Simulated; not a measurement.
# Transmission: C₃ chain between two Re chains

The transmission of a C₃ chain between two Re chains, at zero bias (PBE). The grey steps count the channels that the perfect lead has open at each energy, the most that could pass. Spin–orbit coupling is left out. Both spins are treated alike.

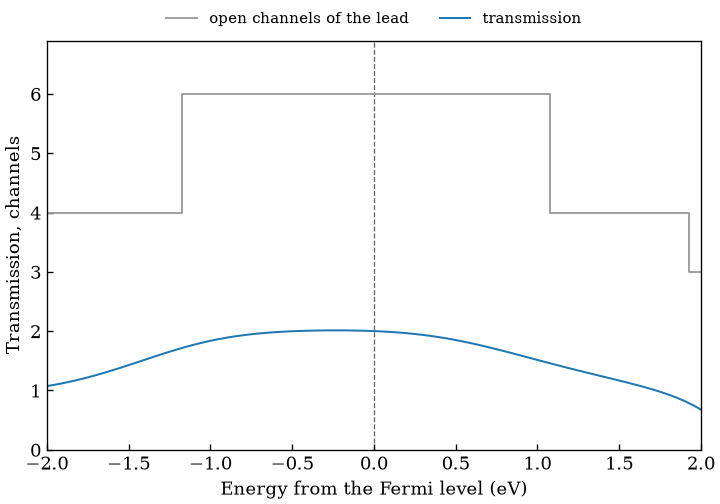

At the Fermi level the lead offers six channels for each spin, of which 2.00 get through. That makes a conductance of 2.00 G₀ (G₀ = 2e²/h). The leads are straight, evenly spaced chains, which a free chain of such atoms needn't be.

Values given without a source come from calculations.

Measured cost: 85 s on 4 threads of Arm Neoverse V1, shared host (SCF and transmission, PBE, Re4C, 15 atoms, k-mesh 1×1×3, cutoff 420 eV).
